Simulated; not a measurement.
# Phonons of HfO2 (P4_2/nmc) against volume

Wanted: Grüneisen parameters and pressure coefficients of the modes of HfO2 (P4_2/nmc).

Calculated with an electronic-structure code; DFT LDA, scalar-relativistic, plane waves, PAW; PAW set soft_1.

### Step 1. The starting structure

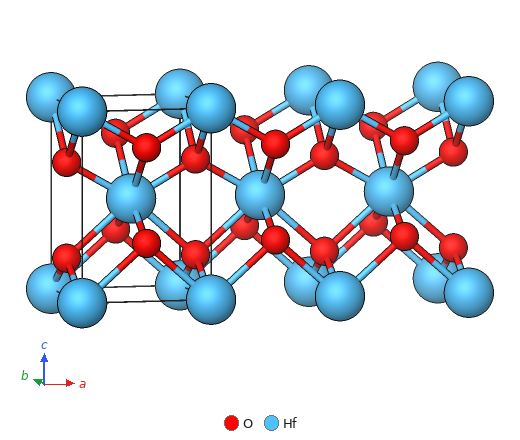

The starting structure, seen slightly off an axis (oxygen red, hafnium blue). 3×1×1 cells are drawn. Some periodic images of atoms are drawn too.

Structure file:

```cif
data_structure
_symmetry_space_group_name_H-M 'P 1'
_symmetry_Int_Tables_number 1
_cell_length_a 3.5580
_cell_length_b 3.5580
_cell_length_c 5.1719
_cell_angle_alpha 90.000
_cell_angle_beta 90.000
_cell_angle_gamma 90.000
_cell_volume 65.47
loop_
_atom_site_label
_atom_site_type_symbol
_atom_site_fract_x
_atom_site_fract_y
_atom_site_fract_z
_atom_site_occupancy
O1 O 0.00000 0.50000 0.69721 1
O2 O 0.50000 0.00000 0.80279 1
O3 O 0.50000 0.00000 0.30279 1
O4 O 0.00000 0.50000 0.19721 1
Hf5 Hf 0.50000 0.50000 0.50000 1
Hf6 Hf 0.00000 0.00000 0.00000 1
```

### Step 2. Relaxation

Harmonic phonons are second derivatives at a point where the forces vanish, and they are wanted at zero stress, so atoms and cell are relaxed first.

input.yaml reads:

```yaml
crystal:
  lattice:
    - [3.55801933, 0.0, 0.0]
    - [0.0, 3.55801933, 0.0]
    - [0.0, 0.0, 5.17186121]
  atoms:
    - { symbol: O, position: [0.0, 0.5, 0.69720788] }
    - { symbol: O, position: [0.5, 0.0, 0.80279212] }
    - { symbol: O, position: [0.5, 0.0, 0.30279212] }
    - { symbol: O, position: [0.0, 0.5, 0.19720788] }
    - { symbol: Hf, position: [0.5, 0.5, 0.5] }
    - { symbol: Hf, position: [0.0, 0.0, 0.0] }
kpoints:
  mp_grid: { grid: [6, 6, 6] }
hamiltonian:
  xc: lda
  pseudopotentials: { kind: paw, paw: { folder: soft_1 }, xc_functional: pbe }
scf:
  occupations: { method: gaussian, width: 0.02 }
output:
  forces: true
  stress: true
  eigenvalues: true
relax:
  adjacent_minimum: "off"
  f_tol: 0.005
  max_steps: 80
  cell: { stress_tol: 0.05 }
```

The run is started by

```bash
$ dft run input.yaml --threads 8 --pin off --max-ram 16384MiB --backend cpu --events-out ev --progress --plain --runs-dir out
```

Numbers of over 12 decimals in the logs are rounded to 6 here.

Log:

```text
Engine: dft, aarch64-unknown-linux-gnu
Pseudopotentials: kind: paw
Pseudopotential: O, paw, valence charge 6, recommended cutoff 420 eV (normal), soft_1/O.paw
Pseudopotential: Hf, paw, valence charge 26, recommended cutoff 420 eV (normal), soft_1/Hf.paw
Functional definition: SPW92
  exchange = slater_x
  correlation = pw_c
Crystal: 6 atoms, lattice volume = 65.473 Å³
Basis set: ecut = 420 eV, 1277 PW (Γ)
Bands: 46, of which v1, the nominal top of the filled ones, is band 38 counted from 1 (37 counted from 0)
Symmetry: 16 space group operations
Space group: P42/nmc (ITA 137), of the structure as read, at distance tolerance 4.0e-5 Å
k-points: 40 of 216
Non-local potential: O, projectors of the file, l = 0: 2, l = 1: 2, l = 2: 1
Non-local potential: Hf, projectors of the file, l = 0: 3, l = 1: 2, l = 2: 2, l = 3: 3
PAW form: soft (Blöchl's): semilocal exchange-correlation on the pseudo side does not see the compensation charge
PAW frozen core: O, regenerated for the run's functional, and the local potential with it (the file was generated under x = pbe(κ = 0.804, μ = 0.219515), c = pbe(β = 0.066725))
PAW frozen core: Hf, regenerated for the run's functional, and the local potential with it (the file was generated under x = pbe(κ = 0.804, μ = 0.219515), c = pbe(β = 0.066725))
PAW one-centre angular grid: O, 110 points (default); XC on 64 Gauss nodes
PAW one-centre angular grid: Hf, 590 points (default); XC on 64 Gauss nodes
Initial density: superposition of atomic densities (chi_scale 0.1, normalization cell, long waves kept (reshape's long-wave potential 0.00 eV rms))
Initial wavefunctions: pseudopotential atomic-orbital guess
Functional: x = slater, c = lda
SCF iter   1: F=—  HF=-33188.895974 eV  |F-HF|=—  |Δ(HF+E_count)|=         —  Δρ=9.29e-2  dr2=4.43e0  ethr=3.10e-3  ⟨swp⟩=5.9  Hψ=5858  notcnv=0
preconditioner: auto → Resta (q_TF=auto, 2.797 Å⁻¹)  ε∞=5.1  [insulator: Δε(μ)=3.576 eV  Ē_g=19.302 eV  σ=0.020 eV  W_gap=1.00  n_scr=28 (ndim 8)  ℏωp=38.9 eV  f_vac=0.001  D(μ)=0.00/eV (n_scr^D=0)  ε∞_Penn≈5.1]
SCF iter   2: F=—  HF=-33187.769288 eV  |F-HF|=—  |Δ(HF+E_count)|=    1.13e0  Δρ=4.20e-2  dr2=1.01e0  ethr=3.10e-3  ⟨swp⟩=2.5  Hψ=3800  notcnv=0  defer=148
SCF iter   3: F=—  HF=-33187.434994 eV  |F-HF|=—  |Δ(HF+E_count)|=   3.34e-1  Δρ=2.19e-2  dr2=2.95e-1  ethr=1.33e-3  ⟨swp⟩=2.0  Hψ=2980  notcnv=0  defer=148
SCF iter   4: F=—  HF=-33187.339957 eV  |F-HF|=—  |Δ(HF+E_count)|=   9.50e-2  Δρ=7.56e-3  dr2=2.62e-2  ethr=3.88e-4  ⟨swp⟩=2.7  Hψ=3437  notcnv=0  defer=148
SCF iter   5: F=—  HF=-33187.349411 eV  |F-HF|=—  |Δ(HF+E_count)|=   9.45e-3  Δρ=3.76e-3  dr2=9.05e-3  ethr=3.44e-5  ⟨swp⟩=2.1  Hψ=3074  notcnv=0  defer=147
SCF iter   6: F=—  HF=-33187.344561 eV  |F-HF|=—  |Δ(HF+E_count)|=   4.85e-3  Δρ=7.68e-4  dr2=3.43e-4  ethr=1.19e-5  ⟨swp⟩=2.0  Hψ=3400  notcnv=0  defer=147
SCF iter   7: F=—  HF=-33187.345091 eV  |F-HF|=—  |Δ(HF+E_count)|=   5.29e-4  Δρ=4.54e-4  dr2=1.05e-4  ethr=4.51e-7  ⟨swp⟩=2.0  Hψ=3227  notcnv=0  defer=147
SCF iter   8: F=—  HF=-33187.345092 eV  |F-HF|=—  |Δ(HF+E_count)|=   1.02e-6  Δρ=5.52e-5  dr2=1.39e-6  ethr=1.39e-7  ⟨swp⟩=2.0  Hψ=3197  notcnv=0  defer=147
SCF iter   9: F=—  HF=-33187.345090 eV  |F-HF|=—  |Δ(HF+E_count)|=   2.21e-6  Δρ=6.88e-6  dr2=2.07e-8  ethr=1.32e-10  ⟨swp⟩=11.0  Hψ=10993  notcnv=0
SCF iter  10: F=-33187.345090 eV  HF=-33187.345090 eV  |F-HF|=9.46e-11  |Δ(HF+E_count)|=   9.73e-9  Δρ=6.39e-7  dr2=1.47e-10  ethr=2.72e-11  ⟨swp⟩=3.2  Hψ=7097  notcnv=0
SCF 1 converged in 10 iterations: F = -33187.345090 eV  dr2 = 1.47e-10
  greatest PAW one-centre occupation: 0.999 electrons in one spin orbital (limit 2), on the Hf atom at site 5 (counted from 0), in its partial waves of l = 3
relax step   1: F+E_penalty+E_count = -33187.34508973 eV  Δ(F+E_penalty+E_count) = +0.000e0 eV  max|allowed force component| = 2.169e-2 eV/Å  Δτ_max = 0.0000 Å  P = -4.726 GPa  Ω = 65.473 Å³  (10 SCF iters, dr2 threshold 1.00e-7 eV, accepted)
Crystal: 6 atoms, lattice volume = 63.873 Å³
Basis set: ecut = 420 eV, 1253 PW (Γ)
Initial density: handed on by an earlier stage of this run
Initial wavefunctions: those handed on with the density
iter 1 solved again at ethr=1.04e-5 eV; its pass at ethr=3.10e-3 eV (dr2=7.90e-3 eV) is discarded
SCF iter   1: F=—  HF=-33187.376017 eV  |F-HF|=—  |Δ(HF+E_count)|=         —  Δρ=4.18e-3  dr2=8.50e-3  ethr=1.04e-5  ⟨swp⟩=2.0  Hψ=8462  notcnv=0
preconditioner: auto → Resta (q_TF=auto, 2.808 Å⁻¹)  ε∞=5.6  [insulator: Δε(μ)=4.612 eV  Ē_g=18.329 eV  σ=0.020 eV  W_gap=1.00  n_scr=28 (ndim 8)  ℏωp=39.4 eV  f_vac=0.048  D(μ)=0.00/eV (n_scr^D=0)  ε∞_Penn≈5.6]
SCF iter   2: F=—  HF=-33187.373810 eV  |F-HF|=—  |Δ(HF+E_count)|=   2.21e-3  Δρ=1.62e-3  dr2=1.96e-3  ethr=1.04e-5  ⟨swp⟩=2.0  Hψ=3333  notcnv=0
SCF iter   3: F=—  HF=-33187.373184 eV  |F-HF|=—  |Δ(HF+E_count)|=   6.27e-4  Δρ=7.80e-4  dr2=5.11e-4  ethr=2.58e-6  ⟨swp⟩=1.9  Hψ=1922  notcnv=0
SCF iter   4: F=—  HF=-33187.373011 eV  |F-HF|=—  |Δ(HF+E_count)|=   1.72e-4  Δρ=1.98e-4  dr2=2.67e-5  ethr=6.72e-7  ⟨swp⟩=2.0  Hψ=3280  notcnv=0
SCF iter   5: F=—  HF=-33187.373022 eV  |F-HF|=—  |Δ(HF+E_count)|=   1.05e-5  Δρ=9.13e-5  dr2=3.86e-6  ethr=3.52e-8  ⟨swp⟩=2.0  Hψ=3202  notcnv=0
SCF iter   6: F=—  HF=-33187.373017 eV  |F-HF|=—  |Δ(HF+E_count)|=   4.55e-6  Δρ=2.84e-5  dr2=4.23e-7  ethr=7.89e-10  ⟨swp⟩=7.7  Hψ=9740  notcnv=0
SCF iter   7: F=-33187.373017 eV  HF=-33187.373017 eV  |F-HF|=5.93e-8  |Δ(HF+E_count)|=   1.36e-8  Δρ=1.36e-5  dr2=9.17e-8  ethr=5.57e-10  ⟨swp⟩=5.2  Hψ=6988  notcnv=0
SCF 2 converged in 7 iterations: F = -33187.373017 eV  dr2 = 9.17e-8
relax step   2: F+E_penalty+E_count = -33187.37301733 eV  Δ(F+E_penalty+E_count) = -2.793e-2 eV  max|allowed force component| = 1.136e-1 eV/Å  Δτ_max = 0.0111 Å  P = +1.267 GPa  Ω = 63.873 Å³  energy of the carried Pulay correction = +7.054e-3 eV  (7 SCF iters, dr2 threshold 6.00e-7 eV, accepted)
Crystal: 6 atoms, lattice volume = 64.023 Å³
iter 1 solved again at ethr=3.05e-7 eV; its pass at ethr=3.10e-3 eV (dr2=2.31e-4 eV) is discarded
SCF iter   1: F=—  HF=-33187.374506 eV  |F-HF|=—  |Δ(HF+E_count)|=         —  Δρ=7.52e-4  dr2=1.93e-4  ethr=3.05e-7  ⟨swp⟩=2.2  Hψ=8315  notcnv=0
preconditioner: auto → Resta (q_TF=auto, 2.807 Å⁻¹)  ε∞=5.6  [insulator: Δε(μ)=4.559 eV  Ē_g=18.293 eV  σ=0.020 eV  W_gap=1.00  n_scr=28 (ndim 8)  ℏωp=39.4 eV  f_vac=0.054  D(μ)=0.00/eV (n_scr^D=0)  ε∞_Penn≈5.6]
SCF iter   2: F=—  HF=-33187.374466 eV  |F-HF|=—  |Δ(HF+E_count)|=   4.05e-5  Δρ=4.09e-4  dr2=6.72e-5  ethr=2.54e-7  ⟨swp⟩=2.0  Hψ=3089  notcnv=0
SCF iter   3: F=—  HF=-33187.374449 eV  |F-HF|=—  |Δ(HF+E_count)|=   1.74e-5  Δρ=9.00e-5  dr2=4.69e-6  ethr=8.84e-8  ⟨swp⟩=2.4  Hψ=3171  notcnv=0
SCF iter   4: F=—  HF=-33187.374444 eV  |F-HF|=—  |Δ(HF+E_count)|=   4.51e-6  Δρ=4.25e-5  dr2=8.63e-7  ethr=6.18e-9  ⟨swp⟩=2.1  Hψ=3362  notcnv=0
SCF iter   5: F=-33187.374444 eV  HF=-33187.374444 eV  |F-HF|=3.11e-7  |Δ(HF+E_count)|=   1.78e-7  Δρ=2.14e-5  dr2=2.12e-7  ethr=7.89e-10  ⟨swp⟩=5.7  Hψ=7924  notcnv=0
SCF 3 converged in 5 iterations: F = -33187.374444 eV  dr2 = 2.12e-7
relax step   3: F+E_penalty+E_count = -33187.37444396 eV  Δ(F+E_penalty+E_count) = -1.427e-3 eV  max|allowed force component| = 6.089e-2 eV/Å  Δτ_max = 0.0048 Å  P = +0.424 GPa  Ω = 64.023 Å³  energy of the carried Pulay correction = +6.383e-3 eV  (5 SCF iters, dr2 threshold 6.00e-7 eV, accepted)
[...]
relax step   4: F+E_penalty+E_count = -33187.37590455 eV  Δ(F+E_penalty+E_count) = -1.461e-3 eV  max|allowed force component| = 3.399e-2 eV/Å  Δτ_max = 0.0057 Å  P = -0.100 GPa  Ω = 64.064 Å³  energy of the carried Pulay correction = +6.204e-3 eV  (4 SCF iters, dr2 threshold 6.00e-7 eV, accepted)
[...]
relax step   5: F+E_penalty+E_count = -33187.37736777 eV  Δ(F+E_penalty+E_count) = -1.463e-3 eV  max|allowed force component| = 3.262e-3 eV/Å  Δτ_max = 0.0094 Å  P = -0.098 GPa  Ω = 63.944 Å³  energy of the carried Pulay correction = +6.738e-3 eV  (5 SCF iters, dr2 threshold 4.78e-7 eV, accepted)
[...]
relax step   6: F+E_penalty+E_count = -33187.37755747 eV  Δ(F+E_penalty+E_count) = -1.897e-4 eV  max|allowed force component| = 1.825e-4 eV/Å  Δτ_max = 0.0013 Å  P = +0.001 GPa  Ω = 63.906 Å³  energy of the carried Pulay correction = +6.908e-3 eV  (5 SCF iters, dr2 threshold 2.57e-8 eV, accepted)
[...]
relax step   7: F+E_penalty+E_count = -33187.37144409 eV  Δ(F+E_penalty+E_count) = +6.113e-3 eV  max|allowed force component| = 5.707e-4 eV/Å  Δτ_max = 0.0000 Å  P = -0.151 GPa  Ω = 63.906 Å³  stress off target by 1.87e-1 GPa  SCF on the basis re-selected at this cell (its energy is not comparable with the rows above)  (7 SCF iters)
[...]
relax step   8: F+E_penalty+E_count = -33187.37166244 eV  Δ(F+E_penalty+E_count) = -2.184e-4 eV  max|allowed force component| = 1.602e-5 eV/Å  Δτ_max = 0.0007 Å  P = -0.002 GPa  Ω = 63.862 Å³  energy of the carried Pulay correction = +1.964e-4 eV  (4 SCF iters, dr2 threshold 8.75e-8 eV, accepted)
iter 1 solved again at ethr=2.92e-8 eV; its pass at ethr=3.10e-3 eV (dr2=2.22e-5 eV) is discarded
SCF iter   1: F=—  HF=-33187.371480 eV  |F-HF|=—  |Δ(HF+E_count)|=         —  Δρ=9.43e-6  dr2=2.59e-8  ethr=2.92e-8  ⟨swp⟩=4.6  Hψ=13117  notcnv=0
preconditioner: auto → Resta (q_TF=auto, 2.809 Å⁻¹)  ε∞=5.6  [insulator: Δε(μ)=4.485 eV  Ē_g=18.294 eV  σ=0.020 eV  W_gap=1.00  n_scr=28 (ndim 8)  ℏωp=39.4 eV  f_vac=0.053  D(μ)=0.00/eV (n_scr^D=0)  ε∞_Penn≈5.6]
SCF iter   2: F=—  HF=-33187.371475 eV  |F-HF|=—  |Δ(HF+E_count)|=   4.85e-6  Δρ=5.87e-6  dr2=1.61e-8  ethr=3.41e-11  ⟨swp⟩=3.5  Hψ=4302  notcnv=0
SCF iter   3: F=—  HF=-33187.371475 eV  |F-HF|=—  |Δ(HF+E_count)|=  9.02e-10  Δρ=2.90e-6  dr2=4.74e-9  ethr=2.11e-11  ⟨swp⟩=2.0  Hψ=2456  notcnv=0
SCF iter   4: F=—  HF=-33187.371475 eV  |F-HF|=—  |Δ(HF+E_count)|=  2.91e-11  Δρ=6.81e-7  dr2=2.81e-10  ethr=6.24e-12  ⟨swp⟩=2.1  Hψ=2683  notcnv=0
SCF iter   5: F=-33187.371475 eV  HF=-33187.371475 eV  |F-HF|=2.18e-11  |Δ(HF+E_count)|=  8.73e-11  Δρ=2.00e-7  dr2=3.22e-11  ethr=1.00e-12  ⟨swp⟩=5.2  Hψ=9817  notcnv=0
SCF 9 converged in 5 iterations: F = -33187.371475 eV  dr2 = 3.22e-11
relax step   9: F+E_penalty+E_count = -33187.37147533 eV  Δ(F+E_penalty+E_count) = +1.871e-4 eV  max|allowed force component| = 1.499e-5 eV/Å  Δτ_max = 0.0000 Å  P = -0.004 GPa  Ω = 63.862 Å³  stress off target by 4.73e-3 GPa  SCF on the basis re-selected at this cell (its energy is not comparable with the rows above)  (5 SCF iters)
basis re-selected at this cell: Δ(F+E_penalty+E_count) = +1.871e-4 eV, ΔP = -0.002 GPa vs the last step (what re-selecting the basis moved, of the pressure what is left beyond the Pulay correction that the steps carried, after the strain that the cell walked since its last selection, with what the two solves' SCF thresholds leave and, on support functions, any second-order correction that the steps lacked; it is no m [...]
SCF converged after 5 iterations
Free energy (F): -33187.371475 eV
Harris-Foulkes:  -33187.371475 eV  (|F-HF|=2.18e-11)
Internal energy: -33187.371475 eV  (E = F + TS)
E sigma→0 (E₀):  -33187.371475 eV
Fermi energy:    16.376450 eV
--- Per-component energies (eV) ---
  E_band       = 17.331924
  E_kinetic    = 1488.132062
  E_local      = -13928.941218  (includes V_loc(G=0)·N_el)
  E_nonlocal   = 374.438710
  E_hartree    = 6639.699171
  E_xc         = -811.646962
  E_vxc        = -873.826455  (∫ρ·V_xc dr)
  E_paw        = -15522.738319  (= ΣΔE_a)
  E_vpaw       = -321.872028  (= ΣTr[D̂ρ^β])
  E_aug_tail   = 0.003142  (compensation charges beyond the density's cutoff)
  E_ewald      = -11431.619921
  E_core_change = 5.301862  (= ΣΔE_core)
  E_smearing   = -0.000000  (= −TS)
  E_closure    = -0.000000  (closes the sum)
  Σ components = -33187.371475   (vs F -33187.371475, Δ=0.00e0)
--- Forces (eV/Å), atoms counted from 1 ---
  atom   1  O      0.00000000     0.00000000    -0.00001499
  atom   2  O      0.00000000     0.00000000     0.00001499
  atom   3  O      0.00000000     0.00000000     0.00001499
  atom   4  O      0.00000000     0.00000000    -0.00001499
  atom   5  Hf     0.00000000     0.00000000     0.00000000
  atom   6  Hf     0.00000000     0.00000000    -0.00000000
  max |Σ_I F_I| component: 2.08e-17 eV/Å
--- Stress (GPa, compression-positive) ---
       -0.003827       0.000000       0.000000
        0.000000      -0.003827       0.000000
        0.000000       0.000000      -0.004727
  P = ⅓ Tr σ = -0.0041 GPa (-0.041 kbar)
--- Band table (eV; the first three rows and the last of 40) ---
  k-point 0: bands = [... 34 lower, 13.5834, 13.9896, 14.0000, 14.0000, 18.6189, 18.6694, 19.8081, 20.2484, ... 4 higher]
  k-point 1: bands = [... 34 lower, 13.0505, 13.5780, 14.0196, 14.0196, 18.7568, 18.7773, 19.8260, 20.1175, ... 4 higher]
  k-point 2: bands = [... 34 lower, 13.3797, 13.3797, 14.0572, 14.0572, 19.0059, 19.1847, 19.7840, 19.8403, ... 4 higher]
  k-point 39: bands = [... 34 lower, 12.7040, 12.7040, 14.1339, 14.1339, 20.0031, 20.0031, 20.1863, 20.1863, ... 4 higher]
--- Relaxed structure (7 steps of the walk, 7 accepted, 2 SCFs on fresh bases) ---
  F+E_penalty+E_count = -33187.37147533 eV   max|allowed force component| = 1.499e-5 eV/Å   (the final SCF, on the basis selected at the relaxed cell)
  cell:  # Å, volume = 63.8621 Å³
    - [3.537452, 0, 0.0]
    - [0, 3.537452, 0.0]
    - [0.0, 0.0, 5.103425]
  atoms:
    - { symbol: O, position: [0, 0.5, 0.703596] }
    - { symbol: O, position: [0.5, 0, 0.796404] }
    - { symbol: O, position: [0.5, 0, 0.296404] }
    - { symbol: O, position: [0, 0.5, 0.203596] }
    - { symbol: Hf, position: [0.5, 0.5, 0.500000] }
    - { symbol: Hf, position: [0, 0, 0.0] }
```

It took 9.8 s on 8 threads of Arm Neoverse V2, shared host; peak memory 0.51 GiB.

Step by step:

```tsv
step	energy less that of the first step (eV)	largest force component (eV/Å)	pressure (GPa)	volume (Å³)
1	0.0000	0.0217	-4.73	65.47
2	-0.0279	0.1136	1.27	63.87
3	-0.0294	0.0609	0.42	64.02
4	-0.0308	0.0340	-0.10	64.06
5	-0.0323	0.0033	-0.10	63.94
6	-0.0325	0.0002	0.00	63.91
7*	-0.0264	0.0006	-0.15	63.91
8	-0.0266	0.0000	0.00	63.86
9*	-0.0264	0.0000	0.00	63.86
```

Relaxation steps marked * repeat the geometry before them on a plane-wave basis chosen anew for their cell, so energy and pressure can jump there.

The run keeps the 16 symmetry operations that it works with, so distortions that break them were not tested.

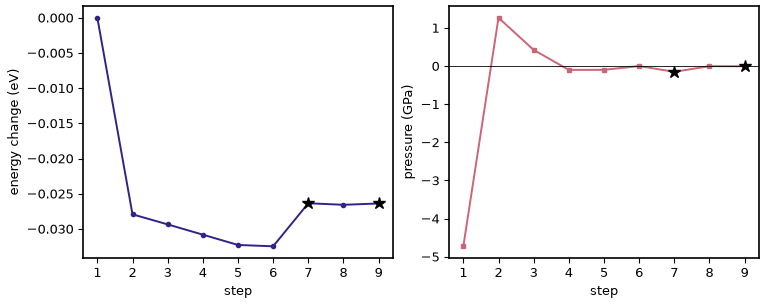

Energy and pressure along the relaxation. Stars mark steps on a basis chosen anew.

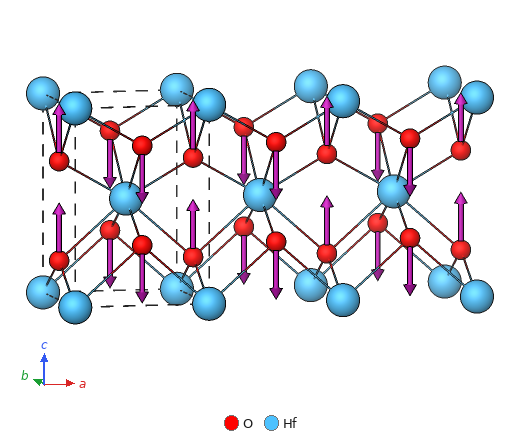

Displacements in the relaxation, exaggerated, measured against the changing cell; the longest in the cell stands for 0.03 Å. 3×1×1 cells are drawn. Some periodic images of atoms are drawn too.

```tsv
conventional cell, symmetrised	before	after	change
a (Å)	3.558	3.537	-0.6 %
b (Å)	3.558	3.537	-0.6 %
c (Å)	5.172	5.103	-1.3 %
volume (Å³/atom)	10.91	10.64	-2.5 %
```

The atoms that moved most (Å, as changes of fractional coordinates times the final cell):

```tsv
atom	dx	dy	dz	length
O2	0.000	0.000	-0.033	0.033
O3	0.000	0.000	-0.033	0.033
O4	0.000	0.000	0.033	0.033
O1	0.000	0.000	0.033	0.033
```

The relaxed structure:

```cif
data_structure
_symmetry_space_group_name_H-M 'P 1'
_symmetry_Int_Tables_number 1
_cell_length_a 3.5375
_cell_length_b 3.5375
_cell_length_c 5.1034
_cell_angle_alpha 90.000
_cell_angle_beta 90.000
_cell_angle_gamma 90.000
_cell_volume 63.86
loop_
_atom_site_label
_atom_site_type_symbol
_atom_site_fract_x
_atom_site_fract_y
_atom_site_fract_z
_atom_site_occupancy
O1 O 0.00000 0.50000 0.70360 1
O2 O 0.50000 0.00000 0.79640 1
O3 O 0.50000 0.00000 0.29640 1
O4 O 0.00000 0.50000 0.20360 1
Hf5 Hf 0.50000 0.50000 0.50000 1
Hf6 Hf 0.00000 0.00000 0.00000 1
```

A gap read on the k-mesh alone can miss the band edges.

Numbers from this step:

| Item | Value |
| --- | --- |
| pressure | -0.004127 GPa |
| gap on the k-mesh | 4.485 eV |
| volume per atom | 10.64 Å³ |

In this step the volume went from 10.91 to 10.64 Å³/atom.

### Step 3. Tight relaxation

Phonons need small forces and stress, so the relaxation is finished with tight tolerances on 8×8×6 k points.

input.yaml, the sections that differ from step 2:

```yaml
crystal:
  lattice:
    - [3.5374523937, 0.0, 0.0]
    - [0.0, 3.5374523937, 0.0]
    - [0.0, 0.0, 5.1034253286]
  atoms:
    - { symbol: O, position: [0.0, 0.5, 0.7035955187] }
    - { symbol: O, position: [0.5, 0.0, 0.7964044813] }
    - { symbol: O, position: [0.5, 0.0, 0.2964044813] }
    - { symbol: O, position: [0.0, 0.5, 0.2035955187] }
    - { symbol: Hf, position: [0.5, 0.5, 0.5] }
    - { symbol: Hf, position: [0.0, 0.0, 0.0] }
kpoints:
  mp_grid: { grid: [8, 8, 6] }
scf:
  occupations: { method: fixed }
relax:
  adjacent_minimum: "off"
  f_tol: 0.001
  max_steps: 60
  cell: { stress_tol: 0.01 }
# hamiltonian, output: as in step 2
```

Log:

```text
[...]
Crystal: 6 atoms, lattice volume = 63.862 Å³
Basis set: ecut = 420 eV, 1253 PW (Γ)
Bands: 46, of which v1, the nominal top of the filled ones, is band 38 counted from 1 (37 counted from 0)
Symmetry: 16 space group operations
[...]
k-points: 60 of 384
[...]
cell:  # Å, volume = 63.8621 Å³
    - [3.5374523937, 0.0, 0.0]
    - [0.0, 3.5374523937, 0.0]
    - [0.0, 0.0, 5.1034253286]
  atoms:
    - { symbol: O, position: [0.0, 0.5, 0.7035955187] }
    - { symbol: O, position: [0.5, 0.0, 0.796404] }
    - { symbol: O, position: [0.5, 0.0, 0.296404] }
    - { symbol: O, position: [0.0, 0.5, 0.2035955187] }
    - { symbol: Hf, position: [0.5, 0.5, 0.5] }
    - { symbol: Hf, position: [0.0, 0.0, 0.0] }
[key lines of the parts left out:]
SCF converged after 5 iterations
Free energy (F): -33187.371524 eV
Fermi energy:    14.133904 eV
P = ⅓ Tr σ = -0.0056 GPa (-0.056 kbar)
```

It took 3.8 s on 8 threads; peak memory 0.51 GiB; 27 s of CPU time.

Little changed from the start: no atom moved by 0.005 Å and no cell edge by 0.1 %.

Numbers from this step:

| Property | Result |
| --- | --- |
| pressure | -0.005615 GPa |

The largest force component left is 0.056 meV/Å and the pressure is -0.006 GPa, within the tolerances set. The cell now holds 10.64 Å³/atom.

[end of part 1 of 3]

[Logs are printed without paths, hosts, clocks, repeated set-up lines and the standing remarks that a program may print on its own settings, such as how far it seeks lower states.]

[Hosts, paths, dates, database ids (printed as entryN), source tags and the programs' standing remarks are cut or masked in the printed files.]
